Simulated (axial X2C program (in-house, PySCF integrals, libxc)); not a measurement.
# Run report: AcSi⁻, relativistic diatomic calculation

- system: AcSi⁻, single determinant with Ω = 2. The distance is the PBE0 minimum at charge −1.
- method: expectation values, HF and Kohn-Sham, two-component X2C with atomic mean-field Coulomb and Gaunt terms, Ac dyall-cv3z, Si dyall-av3z (cores contracted) (axial X2C program (in-house, PySCF integrals, libxc))

### Summary

- outcome: converged; the levels of theory disagree widely; a filled level lies above zero
- hardware: 1 thread of Arm Neoverse V1, 24 GiB of memory available, shared host
- wall time: 12 s
- peak memory: 0.57 GiB

### Remarks

The highest filled level (PBE0, up to 0.14 eV) lies above zero. That is common for anions, where the functional's self-interaction leaves the outer electrons unbound; only the finite basis holds them, so such levels depend on it.

### Input file
```
{"zs": [89, 14], "q": -1, "bas": ["dyall-cv3z", "dyall-av3z"], "r0": 3.02, "levels": ["PBE0", "HF", "B3LYP", "TPSSh", "PBE"], "nst": 2}
```

The line is the task of a batch: nuclear charges, charge, bases, the levels to run, a first guess of the distance and further settings. This report covers the levels named above. The log is that of the reference distance, started from orbitals converged before.

The run was one of a batch that the task file lists, launched with:
```bash
python <driver script> task.json out
```

### Log
```
two-component X2C + atomic mean field  PBE0
basis functions 264  fitting functions 1283  grid points 5084
iter        total energy     max residual
   1     -26022.191210629     9.80e-05
   2     -26022.191210630     3.12e-06
converged
one-electron -35817.50730675  Coulomb 10071.52328839  exact exchange -117.61048950  xc functional -360.32210864  nuclear repulsion 228.86317418  atomic mean-field constant -27.13776831
```

### Expectation values by level of theory

```csv
quantity,PBE0,HF,B3LYP,TPSSh,PBE
effective field for an electron dipole moment (GV/cm),28.6,158,17.2,26.5,13.3
field gradient at the first nucleus (a.u.),−3.99,−4.45,−4.06,−4.14,−3.90
field gradient at the second nucleus (a.u.),−0.0424,−0.0757,−0.0453,−0.0839,−0.101
"A∥/gI, first nucleus (MHz)",288,744,171,329,225
"A∥/gI, second nucleus (MHz)",44.2,42.7,59.4,54.7,46.8
```

Each column comes from one determinant with 2 or more unpaired spinors, which can mix states, in a basis with contracted cores. The levels disagree widely: the effective field runs from 13.3 to 158 GV/cm and A∥/gI at the first nucleus runs from 171 to 744 MHz. They may not all have settled in the same state, and these values aren't reliable properties of the molecule.

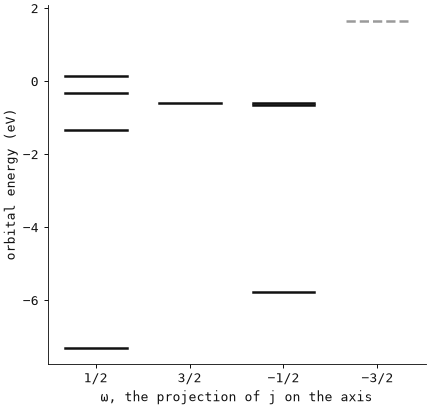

**Figure 1.** Orbital energies (PBE0) near the frontier at 2.88 Å, filled (solid) and empty (dashed). The highest filled spinor (1/2; 49 % Si p, 41 % Ac d) lies at 0.14 eV, the lowest empty one (−3/2; 51 % Ac d, 45 % Si p) at 1.65 eV. A filled level above zero is held only by the finite basis .
